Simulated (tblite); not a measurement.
Geometry relaxation, with input and output: C$_{5}$H$_{8}$AlBr

- system: C$_{5}$H$_{8}$AlBr, SMILES C#[C][Al]([Br])[CH](C)C
- method: GFN2-xTB geometry optimisation, gas phase (tblite 0.8.0)

It belongs to a series of runs on one base structure; here: H on Al replaced by iPr.

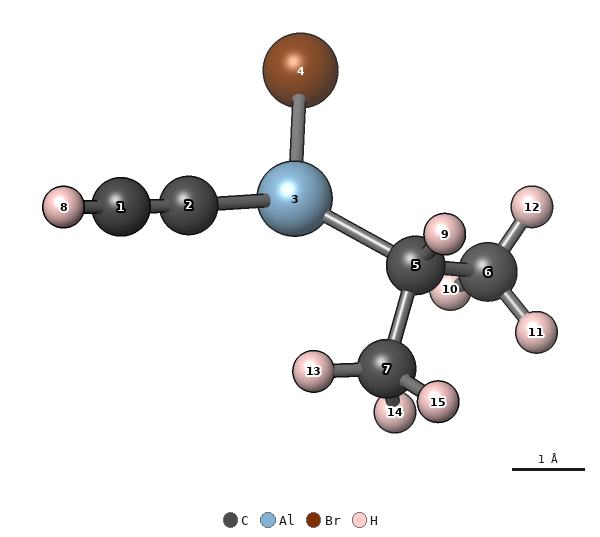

**Figure 1.** The input geometry (ball-and-stick view, seen at a tilt; atoms are numbered from 1 in the order of the input). Sticks mark near contacts.

### Summary

```tsv
quantity	value
outcome	converged
total energy	−541.6578 eV
hardware	1 CPU thread, shared host
wall time	1.8 s
peak memory	0.18 GiB
```

### Input file
```
{"job": {"kind": "relax", "xc": "GFN2-xTB", "basis": "xTB"}, "charge": 0, "multiplicity": 1}
C      3.715200    -0.413200    -0.600100
C      2.630300    -0.546300    -0.043900
Al     0.942400    -0.763700     0.900500
Br     0.963600    -1.425800     3.181800
C     -0.618600     0.268500     0.166800
C     -1.931700    -0.139400     0.795200
C     -0.725900    -0.140600    -1.303100
H      4.651200    -0.277600    -1.071600
H     -0.424200     1.356700     0.199500
H     -1.959000    -1.239100     0.910100
H     -2.735600     0.144700     0.085000
H     -2.126900     0.381400     1.746300
H      0.260400    -0.368200    -1.709600
H     -1.426200    -1.018800    -1.377600
H     -1.219400     0.683800    -1.901200
```

The first line tells a small driver script what to run in tblite; the rest is the geometry in Å.

Command:
```bash
OMP_NUM_THREADS=1 python <driver script> task.json out
```

### What the program printed
```
step      E/eV     max force
  0    -541.18372    1.476
  1    -541.26703    3.513
  2    -541.36140    1.482
  3    -541.41540    0.658
  4    -541.45878    0.670
  5    -541.48806    0.565
  6    -541.51709    0.397
  7    -541.53046    0.254
  8    -541.54018    0.253
  9    -541.54767    0.249
 10    -541.55418    0.211
 11    -541.56066    0.233
 12    -541.56825    0.231
 13    -541.57630    0.287
 14    -541.58283    0.228
 15    -541.58635    0.107
 16    -541.58811    0.110
 17    -541.58990    0.123
 18    -541.59222    0.156
 19    -541.59474    0.123
 20    -541.59707    0.161
 21    -541.59930    0.139
 22    -541.60179    0.153
 23    -541.60463    0.173
 24    -541.60746    0.141
 25    -541.61007    0.116
 26    -541.61288    0.152
 27    -541.61652    0.210
 28    -541.62066    0.198
 29    -541.62401    0.131
 30    -541.62665    0.102
 31    -541.62853    0.150
 32    -541.63000    0.177
 33    -541.63150    0.132
 34    -541.63437    0.090
 35    -541.63538    0.077
 36    -541.63697    0.099
 37    -541.63835    0.096
 38    -541.63977    0.089
 39    -541.64058    0.057
 40    -541.64113    0.060
 41    -541.64174    0.080
 42    -541.64240    0.074
 43    -541.64291    0.063
 44    -541.64316    0.040
 45    -541.64327    0.021
 46    -541.64333    0.020
 47    -541.64339    0.020
 48    -541.64347    0.025
 49    -541.64355    0.022
 50    -541.64367    0.031
 51    -541.64384    0.038
 52    -541.64409    0.042
 53    -541.64437    0.047
 54    -541.64468    0.055
 55    -541.64508    0.065
 56    -541.64562    0.072
 57    -541.64624    0.072
 58    -541.64666    0.052
 59    -541.64690    0.041
 60    -541.64707    0.043
 61    -541.64722    0.036
 62    -541.64736    0.027
 63    -541.64746    0.019
 64    -541.64753    0.020
 65    -541.64762    0.027
 66    -541.64777    0.040
 67    -541.64804    0.049
 68    -541.64841    0.053
 69    -541.64869    0.042
 70    -541.64894    0.044
 71    -541.64908    0.037
 72    -541.64928    0.032
 73    -541.64946    0.026
 74    -541.64973    0.028
 75    -541.64987    0.026
 76    -541.64998    0.026
 77    -541.65010    0.025
 78    -541.65028    0.026
 79    -541.65051    0.027
 80    -541.65076    0.035
 81    -541.65100    0.053
 82    -541.65127    0.060
 83    -541.65162    0.050
 84    -541.65194    0.038
 85    -541.65213    0.029
 86    -541.65221    0.026
 87    -541.65225    0.012
 88    -541.65228    0.018
 89    -541.65232    0.016
 90    -541.65237    0.032
 91    -541.65240    0.032
 92    -541.65243    0.022
 93    -541.65247    0.014
 94    -541.65251    0.019
 95    -541.65257    0.039
 96    -541.65268    0.055
 97    -541.65290    0.066
 98    -541.65321    0.060
 99    -541.65351    0.042
100    -541.65367    0.021
101    -541.65373    0.024
102    -541.65377    0.025
103    -541.65381    0.031
104    -541.65389    0.025
105    -541.65400    0.020
106    -541.65406    0.020
107    -541.65411    0.021
108    -541.65418    0.023
109    -541.65429    0.029
110    -541.65446    0.036
111    -541.65467    0.046
112    -541.65489    0.046
113    -541.65508    0.041
114    -541.65525    0.036
115    -541.65544    0.034
116    -541.65564    0.033
117    -541.65580    0.034
118    -541.65593    0.037
119    -541.65607    0.036
120    -541.65621    0.032
121    -541.65638    0.030
122    -541.65652    0.022
123    -541.65658    0.020
124    -541.65664    0.018
125    -541.65668    0.018
126    -541.65672    0.020
127    -541.65675    0.019
128    -541.65680    0.018
129    -541.65689    0.022
130    -541.65704    0.027
131    -541.65724    0.028
132    -541.65745    0.023
133    -541.65758    0.017
134    -541.65764    0.021
135    -541.65768    0.015
136    -541.65772    0.014
137    -541.65776    0.014
138    -541.65778    0.013
139    -541.65782    0.009
```

### Trajectory as extended XYZ (Å, eV, eV/Å), 7 of the 140 frames kept, from step=0 to step=139
```
15
Properties=species:S:1:pos:R:3:forces:R:3 step=0 energy=-541.18372
C     3.7152   -0.4132   -0.6001   -1.2650  -0.1630   0.6980
C     2.6303   -0.5463   -0.0439    1.2840  -0.1370  -0.7140
Al    0.9424   -0.7637    0.9005    0.4180   0.3510   1.3710
Br    0.9636   -1.4258    3.1818   -0.0430   0.1760  -1.2360
C    -0.6186    0.2685    0.1668    0.4870  -0.3010  -0.2510
C    -1.9317   -0.1394    0.7952   -1.0180   0.4280   0.2030
C    -0.7259   -0.1406   -1.3031   -1.0480   0.2870  -0.8100
H     4.6512   -0.2776   -1.0716   -0.0820   0.0020   0.0240
H    -0.4242    1.3567    0.1995   -0.2750  -0.2680   0.1610
H    -1.9590   -1.2391    0.9101   -0.1520   0.4850   0.2450
H    -2.7356    0.1447    0.0850    0.1010  -0.1230   0.5560
H    -2.1269    0.3814    1.7463    0.0790  -0.4510  -0.1970
H     0.2604   -0.3682   -1.7096   -0.1540  -0.0220  -0.3220
H    -1.4262   -1.0188   -1.3776    1.0070   0.5640  -0.1540
H    -1.2194    0.6838   -1.9012    0.6600  -0.8270   0.4270
15
Properties=species:S:1:pos:R:3:forces:R:3 step=23 energy=-541.60463
C     3.7229   -0.4413   -0.5694    0.0400   0.0080  -0.0250
C     2.6665   -0.5624    0.0111   -0.0280   0.0060  -0.0440
Al    0.9642   -0.6009    0.9480    0.1400   0.0410  -0.0700
Br    0.9727   -1.4524    3.0348   -0.0160  -0.0760   0.1550
C    -0.6770    0.2125    0.1272   -0.0240   0.0180  -0.0320
C    -1.9961   -0.1186    0.8452   -0.0530   0.0180   0.0210
C    -0.6971   -0.1549   -1.3683   -0.0400   0.0220  -0.0490
H     4.6423   -0.3424   -1.0821   -0.0600  -0.0320   0.0550
H    -0.5442    1.3076    0.1746   -0.0490   0.0250  -0.0300
H    -2.1178   -1.1968    0.9715   -0.0420   0.0350  -0.0680
H    -2.8545    0.2659    0.2886    0.0710  -0.0320   0.0160
H    -2.0127    0.3329    1.8398    0.0240  -0.0270  -0.0210
H     0.3266   -0.2090   -1.7482   -0.0010   0.0190  -0.0540
H    -1.1671   -1.1267   -1.5322    0.0600   0.0640   0.0700
H    -1.2331    0.5890   -1.9627   -0.0230  -0.0890   0.0780
15
Properties=species:S:1:pos:R:3:forces:R:3 step=46 energy=-541.64333
C     3.7428   -0.4933   -0.5534    0.0090  -0.0050  -0.0040
C     2.6683   -0.5144    0.0049   -0.0070  -0.0060   0.0020
Al    0.9758   -0.5216    0.9535   -0.0070   0.0070  -0.0060
Br    0.9520   -1.4750    3.0075   -0.0040   0.0130   0.0090
C    -0.6797    0.2728    0.1241   -0.0010  -0.0060   0.0050
C    -1.9909   -0.1000    0.8357    0.0000  -0.0010  -0.0020
C    -0.6944   -0.1609   -1.3509   -0.0030   0.0050   0.0000
H     4.6733   -0.4749   -1.0503    0.0060  -0.0050   0.0040
H    -0.6078    1.3744    0.1258   -0.0020  -0.0090   0.0100
H    -2.1724   -1.1742    0.7768    0.0080   0.0000  -0.0010
H    -2.8381    0.4131    0.3777    0.0080  -0.0150   0.0110
H    -1.9549    0.1759    1.8919    0.0040   0.0070  -0.0120
H     0.2736    0.0373   -1.8148    0.0080   0.0110  -0.0080
H    -0.8928   -1.2296   -1.4352   -0.0020  -0.0040  -0.0090
H    -1.4592    0.3727   -1.9153   -0.0150   0.0080   0.0000
15
Properties=species:S:1:pos:R:3:forces:R:3 step=70 energy=-541.64894
C     3.7731   -0.5865   -0.5140    0.0070  -0.0040  -0.0010
C     2.6798   -0.5752    0.0071   -0.0020   0.0100   0.0010
Al    0.9800   -0.4840    0.9370    0.0010   0.0060  -0.0150
Br    0.9471   -1.2831    3.0586   -0.0010   0.0140  -0.0180
C    -0.6854    0.2862    0.0999    0.0070  -0.0060  -0.0010
C    -1.9587   -0.1576    0.8396   -0.0070  -0.0130  -0.0080
C    -0.7349   -0.0966   -1.3883    0.0080   0.0190   0.0120
H     4.7194   -0.6012   -0.9806   -0.0010  -0.0100   0.0000
H    -0.6569    1.3891    0.1379    0.0000  -0.0020  -0.0040
H    -2.0857   -1.2384    0.7667   -0.0220  -0.0220   0.0170
H    -2.8423    0.3180    0.4126   -0.0080   0.0020  -0.0030
H    -1.9088    0.1075    1.8983    0.0050  -0.0110  -0.0070
H     0.1805    0.2142   -1.8915    0.0430   0.0080  -0.0070
H    -0.8352   -1.1744   -1.5182   -0.0130  -0.0030   0.0380
H    -1.5765    0.3843   -1.8870   -0.0170   0.0120  -0.0050
15
Properties=species:S:1:pos:R:3:forces:R:3 step=93 energy=-541.65247
C     3.7935   -0.6592   -0.4991   -0.0040   0.0020   0.0040
C     2.6845   -0.5512   -0.0239   -0.0020  -0.0030   0.0010
Al    0.9895   -0.4112    0.9091    0.0020  -0.0090   0.0100
Br    0.9868   -1.1360    3.0576    0.0110   0.0070   0.0010
C    -0.7099    0.3091    0.0989   -0.0060   0.0010   0.0000
C    -1.9558   -0.2116    0.8376    0.0030  -0.0020  -0.0030
C    -0.7467   -0.0485   -1.3944    0.0030   0.0040   0.0020
H     4.7520   -0.7474   -0.9314   -0.0040  -0.0010  -0.0080
H    -0.7343    1.4112    0.1588   -0.0040  -0.0030   0.0110
H    -2.0385   -1.2955    0.7392   -0.0010   0.0010   0.0010
H    -2.8655    0.2354    0.4350    0.0070   0.0060  -0.0050
H    -1.9025    0.0266    1.9025   -0.0090  -0.0020   0.0010
H     0.1747    0.2676   -1.8859    0.0070  -0.0010  -0.0030
H    -0.8475   -1.1252   -1.5320    0.0050  -0.0010  -0.0040
H    -1.5847    0.4382   -1.8938   -0.0070   0.0000  -0.0090
15
Properties=species:S:1:pos:R:3:forces:R:3 step=116 energy=-541.65564
C     3.7454   -0.7281   -0.5374   -0.0210   0.0040  -0.0050
C     2.6425   -0.6045   -0.0515    0.0330   0.0030  -0.0010
Al    0.9909   -0.3759    0.9392   -0.0070  -0.0040   0.0290
Br    1.1029   -0.9006    3.1433   -0.0110   0.0080  -0.0220
C    -0.7249    0.3056    0.1305    0.0120  -0.0100   0.0010
C    -1.9823   -0.2660    0.8093   -0.0040  -0.0030  -0.0060
C    -0.7037   -0.0057   -1.3737   -0.0090  -0.0020   0.0010
H     4.6931   -0.8361   -0.9890   -0.0090  -0.0070  -0.0010
H    -0.7818    1.4044    0.2254    0.0000   0.0010   0.0100
H    -2.0452   -1.3444    0.6578    0.0010  -0.0060   0.0080
H    -2.8851    0.1866    0.3972    0.0000   0.0040  -0.0010
H    -1.9691   -0.0757    1.8850    0.0170   0.0000  -0.0100
H     0.2284    0.3405   -1.8256   -0.0170  -0.0040   0.0140
H    -0.7807   -1.0796   -1.5485    0.0110   0.0210   0.0070
H    -1.5349    0.4818   -1.8839    0.0050  -0.0050  -0.0230
15
Properties=species:S:1:pos:R:3:forces:R:3 step=139 energy=-541.65782
C     3.6915   -0.8065   -0.5689   -0.0040  -0.0030  -0.0060
C     2.6266   -0.6184   -0.0234    0.0070   0.0010  -0.0040
Al    0.9929   -0.3126    0.9763   -0.0060  -0.0020   0.0000
Br    1.1072   -0.6812    3.2097    0.0010  -0.0020   0.0020
C    -0.7315    0.3149    0.1438    0.0070   0.0000   0.0050
C    -1.9732   -0.3271    0.7880   -0.0020   0.0010  -0.0010
C    -0.6724    0.0441   -1.3663   -0.0020   0.0030   0.0050
H     4.6092   -0.9709   -1.0631    0.0000   0.0000   0.0040
H    -0.8385    1.4073    0.2702   -0.0040   0.0000  -0.0020
H    -1.9997   -1.3993    0.5892    0.0010   0.0010   0.0040
H    -2.8887    0.1146    0.3926    0.0000  -0.0040   0.0000
H    -1.9678   -0.1839    1.8712   -0.0010   0.0030  -0.0030
H     0.2457    0.4519   -1.7929   -0.0010   0.0000   0.0000
H    -0.6850   -1.0272   -1.5676    0.0050   0.0060   0.0030
H    -1.5207    0.4968   -1.8807    0.0010  -0.0040  -0.0060
```

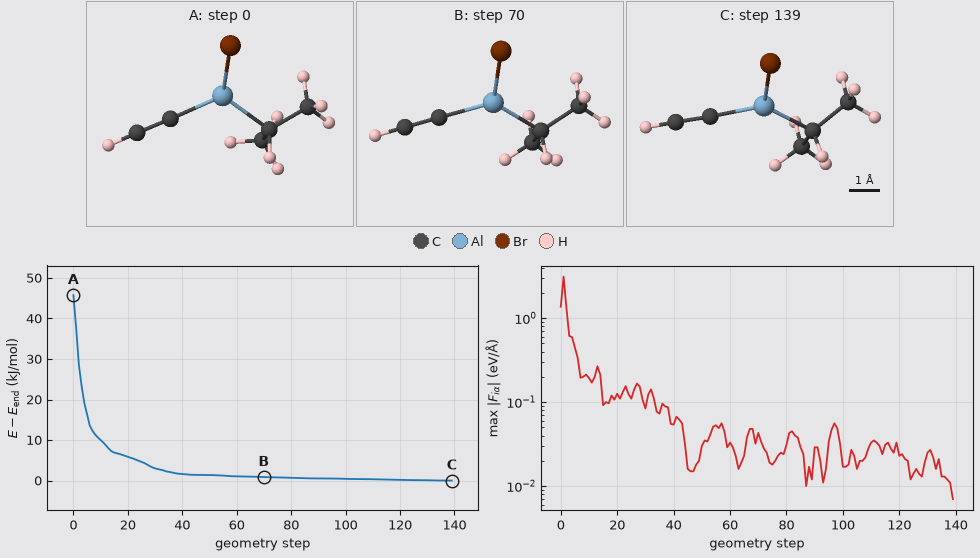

**Figure 2.** Frames of the relaxation (ball-and-stick view, seen at a tilt) above the curves, on which the letters mark them (steps are counted from 0).

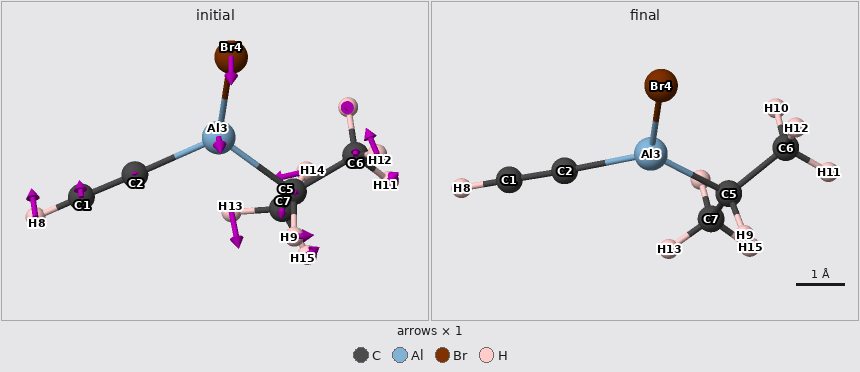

**Figure 3.** Before (left) and after (right) the relaxation, at one scale (ball-and-stick view, seen at a tilt). The pink arrows give the displacements, at true length. The largest move after the best rigid fit is that of H13, 0.85 Å. By element the largest moves are H 0.85 Å, Br 0.70 Å, Al 0.44 Å, C 0.40 Å. Distances before and after: Al3–Br4 2.376 → 2.266 Å, C7–H14 1.126 → 1.090 Å, C5–C6 1.512 → 1.539 Å, C1–C2 1.226 → 1.211 Å. Among the angles that change: C2–Al3–C5 116.0° → 123.8°, C6–C5–H9 113.9° → 106.6°, C6–C5–C7 105.4° → 111.7°. The energy falls by 45.7 kJ/mol in 139 geometry steps. Largest force component: 1.4 eV/Å at the start, 0.007 eV/Å at the end. (Atoms are counted from 1 in the order of the input.)

Hardware used: one thread of Arm Neoverse N1. The machine was shared with other jobs.
